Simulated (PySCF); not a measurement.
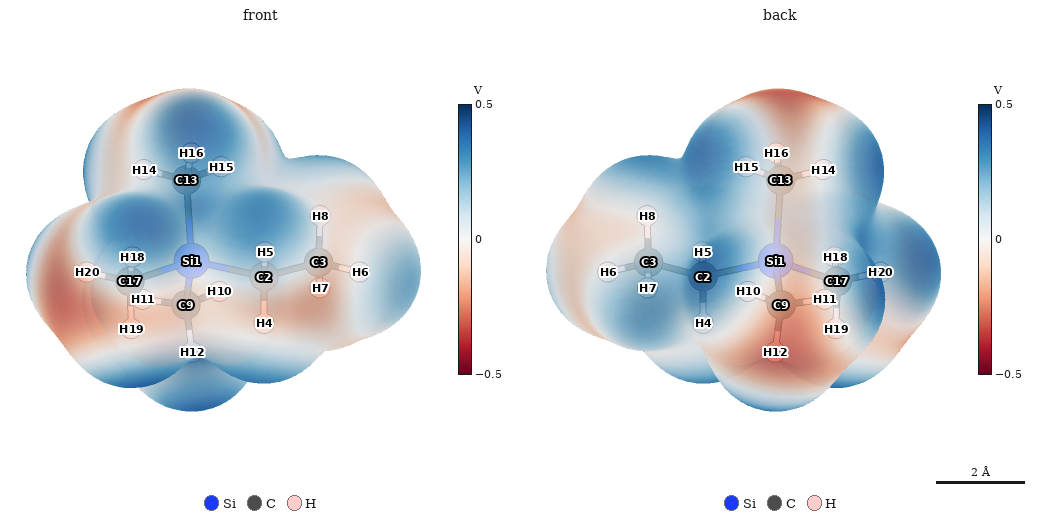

Figure. C₅H₁₄Si (SiEtMe3). The molecular electrostatic potential painted on the density surface at 0.001 e/bohr³, seen from the front and from behind; red is negative and blue positive.

Geometry: PBE0-D3(BJ)/def2-SVP.

Theory: PBE0/pcSseg-1, SCF density, gas phase, non-relativistic in PySCF.

```yaml
atoms:
  - { symbol: Si, position_ang: [-0.1586, -0.2308, -0.4061] }
  - { symbol: C, position_ang: [-0.1153, -0.2288, 1.4855] }
  - { symbol: C, position_ang: [0.6185, 0.9504, 2.1174] }
  - { symbol: H, position_ang: [0.3411, -1.1811, 1.8110] }
  - { symbol: H, position_ang: [-1.1594, -0.2659, 1.8454] }
  - { symbol: H, position_ang: [0.6055, 0.9058, 3.2183] }
  - { symbol: H, position_ang: [1.6756, 0.9841, 1.8080] }
  - { symbol: H, position_ang: [0.1678, 1.9130, 1.8269] }
  - { symbol: C, position_ang: [1.6016, -0.2637, -1.0793] }
  - { symbol: H, position_ang: [2.1488, 0.6554, -0.8163] }
  - { symbol: H, position_ang: [1.6050, -0.3500, -2.1776] }
  - { symbol: H, position_ang: [2.1654, -1.1189, -0.6731] }
  - { symbol: C, position_ang: [-1.0351, 1.3188, -1.0260] }
  - { symbol: H, position_ang: [-1.1072, 1.3177, -2.1252] }
  - { symbol: H, position_ang: [-0.4969, 2.2323, -0.7274] }
  - { symbol: H, position_ang: [-2.0584, 1.3840, -0.6232] }
  - { symbol: C, position_ang: [-1.0878, -1.7598, -0.9961] }
  - { symbol: H, position_ang: [-2.1170, -1.7792, -0.6038] }
  - { symbol: H, position_ang: [-0.5837, -2.6812, -0.6632] }
  - { symbol: H, position_ang: [-1.1473, -1.7881, -2.0958] }
```

Which sites attract a positive test charge, and which a negative one?

A positive charge is drawn to the negative regions and a negative charge to the positive ones. The most negative region (about −0.3 V) lies over C9, C13 and C17, the most positive (about +0.4 V) over the H atoms.

What dipole moment does the calculation give?

Its dipole moment is 0.05 D.

Timing: the PBE0/pcSseg-1 NMR shielding run behind this (20 atoms in its input) took 96 s (wall time) on one thread of Intel Xeon at 2.5 GHz, with a peak memory of 1.1 GiB. The host was shared, so the time is rough.
